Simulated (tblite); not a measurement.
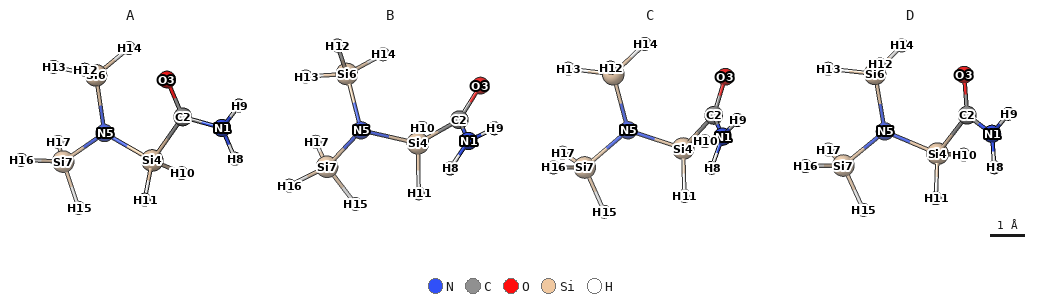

4 geometries from one relaxation of CH10N2OSi3, in shuffled order. The picture is a ball-and-stick view, seen from a free direction.

Computed with GFN2-xTB geometry optimisation, gas phase (tblite). 

Put them in the order of the run, from the start to the converged end.

B, C, D, A. They are steps 0, 42, 123, 165, at +1.444 eV, +0.142 eV, +0.093 eV relative to the last. After 165 geometry steps the energy has fallen by 1.444 eV. The largest move after the best rigid fit is that of O3, 1.75 Å. By element the largest moves are O 1.75 Å, H 1.66 Å, N 0.72 Å, Si 0.62 Å, C 0.55 Å. Near-neighbour distances that change, for instance: O3–Si6 4.093 → 2.483 Å, Si4–N5 1.810 → 1.709 Å, C2–Si4 1.808 → 1.903 Å, N1–C2 1.423 → 1.344 Å. Bond angles that change, for instance: Si4–N5–Si7 104.4° → 119.6°, H12–Si6–H14 110.5° → 123.8°, Si6–N5–Si7 106.3° → 118.6°. Among other motions, groups turn about C2–Si4 by about 100°.

Cost: the GFN2-xTB geometry optimisation behind this (17 atoms in its input) needed 2.5 s (wall time) on one thread of Arm Neoverse N1, with a peak memory of 0.18 GiB. The host was shared, so the time is rough.
